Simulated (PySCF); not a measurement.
Run report: CH₁₁NSi₃, NMR shielding calculation

The run: NMR shielding calculation of CH₁₁NSi₃. Method and program: GIAO PBE0/pcSseg-1 NMR shielding, non-relativistic, gas phase (PySCF 2.14.0).

The geometry comes from this level: GFN2-xTB. Figures and captions count atoms from 1; the log counts them from 0 in places.

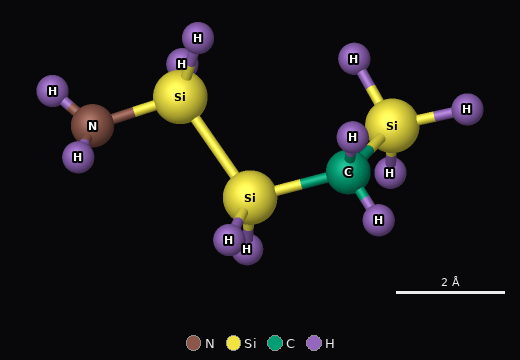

*The structure (ball-and-stick view, seen at a tilt).*

Input file:
```
{"job": {"kind": "nmr", "xc": "PBE0", "basis": "pcSseg-1", "pop": true}, "charge": 0, "multiplicity": 1}
N     -3.152119     0.011672    -0.212136
Si    -1.656167     0.351758     0.579962
Si    -0.043516    -0.771006    -0.620311
C      1.611112    -0.792370     0.324718
Si     2.402761     0.902039     0.628759
H     -3.378845    -0.939421    -0.452574
H     -3.986501     0.487319     0.091622
H     -1.665081    -0.002475     2.018086
H     -1.591122     1.817453     0.544366
H      0.226605    -0.206820    -1.952197
H     -0.396015    -2.182652    -0.886998
H      1.460519    -1.286492     1.285726
H      2.318696    -1.414987    -0.223244
H      3.666696     0.741744     1.357418
H      2.681536     1.559204    -0.649990
H      1.493843     1.733978     1.422866
```

The first line tells a small driver script what to run in PySCF; the rest is the geometry in Å.

Command:
```bash
OMP_NUM_THREADS=1 python <driver script> task.json out
```

Log:
```
coarse grid: 13840 points
cycle   1  E = -967.3573006229  dE =  1.127e-02  |g| = 5.065e-01  |ddm| = 3.455e+00
cycle   2  E = -967.3140551034  dE =  4.325e-02  |g| = 6.610e-01  |ddm| = 1.015e+00
cycle   3  E = -967.4150314595  dE = -1.010e-01  |g| = 4.525e-02  |ddm| = 6.496e-01
cycle   4  E = -967.4154239306  dE = -3.925e-04  |g| = 1.920e-02  |ddm| = 5.935e-02
cycle   5  E = -967.4155019332  dE = -7.800e-05  |g| = 6.165e-03  |ddm| = 2.093e-02
cycle   6  E = -967.4155119821  dE = -1.005e-05  |g| = 6.716e-04  |ddm| = 7.106e-03
cycle   7  E = -967.4155121114  dE = -1.293e-07  |g| = 1.424e-04  |ddm| = 1.139e-03
final grid: 117072 points
cycle   8  E = -967.4391824297  dE = -1.452e-05  |g| = 6.718e-03  |ddm| = 1.688e-02
cycle   9  E = -967.4391736681  dE =  8.762e-06  |g| = 9.164e-03  |ddm| = 1.301e-02
cycle  10  E = -967.4391923854  dE = -1.872e-05  |g| = 3.486e-04  |ddm| = 7.600e-03
cycle  11  E = -967.4391924011  dE = -1.572e-08  |g| = 1.507e-04  |ddm| = 4.298e-04
cycle  12  E = -967.4391924065  dE = -5.390e-09  |g| = 4.178e-05  |ddm| = 1.780e-04
cycle  13  E = -967.4391924069  dE = -4.165e-10  |g| = 9.417e-06  |ddm| = 4.836e-05
```

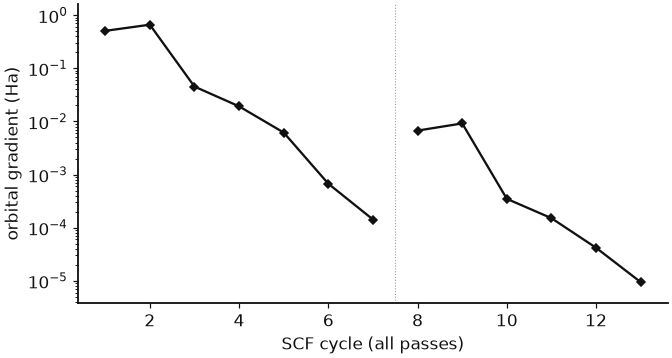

*Convergence of the self-consistent field: orbital gradient against the SCF cycle. The dotted line marks the change from a coarse to the final integration grid.*

The first 7 cycles use a coarse grid, the final grid takes over at cycle 8, and the field converges after 13 cycles in all.

```
converged SCF energy = -967.4391924069

GIAO shielding tensors (ppm)
atom      isotropic    diamagn.    paramagn.     s11        s22        s33       span
  0 N      269.852     314.298     -44.447    231.059    263.133    315.363     84.304
  1 Si     401.931     879.884    -477.953    352.102    381.664    472.026    119.924
  2 Si     425.432     882.012    -456.580    394.099    406.823    475.375     81.276
  3 C      202.482     257.552     -55.069    192.668    202.321    212.459     19.791
  4 Si     421.238     879.725    -458.487    393.024    401.499    469.192     76.169
  5 H       32.134      30.672       1.462     23.995     29.605     42.801     18.806
  6 H       31.820      28.255       3.565     23.387     27.599     44.474     21.087
  7 H       26.554      30.254      -3.700     22.273     26.081     31.306      9.033
  8 H       26.628      30.319      -3.691     23.110     26.255     30.519      7.409
  9 H       27.651      30.972      -3.321     24.227     26.225     32.502      8.274
 10 H       27.471      30.706      -3.235     23.586     26.026     32.802      9.216
 11 H       32.035      32.353      -0.318     26.877     29.477     39.752     12.875
 12 H       31.750      30.668       1.081     25.857     28.965     40.427     14.570
 13 H       27.619      28.444      -0.824     23.948     25.214     33.695      9.747
 14 H       27.849      29.277      -1.428     24.546     26.103     32.898      8.352
 15 H       28.019      29.670      -1.651     24.035     27.588     32.435      8.400
```

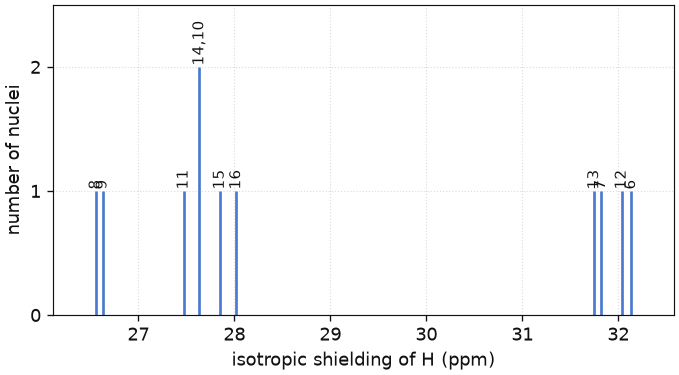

*Isotropic shieldings of the hydrogen nuclei in this fixed geometry, labelled by atom number; shielding grows to the right, so chemical shift grows to the left.*

The least shielded is H8 (26.6 ppm), the most shielded H6 (32.1 ppm).

Key numbers:

- outcome: converged
- total energy: −967.439192 hartree
- HOMO: −7.23 eV
- LUMO: −0.34 eV
- dipole moment: 1.42 D
- isotropic shielding, N: 269.9 ppm
- isotropic shielding, Si: 401.9 to 425.4 ppm
- isotropic shielding, C: 202.5 ppm
- isotropic shielding, H: 26.6 to 32.1 ppm
- hardware: 1 CPU thread, shared host
- wall time: 19 s
- peak memory: 0.77 GiB

Notes:

Settings chosen away from the usual ones: PBE0/pcSseg-1.

Hardware: one thread of Intel Xeon Platinum 8488C. The machine was shared with other jobs.
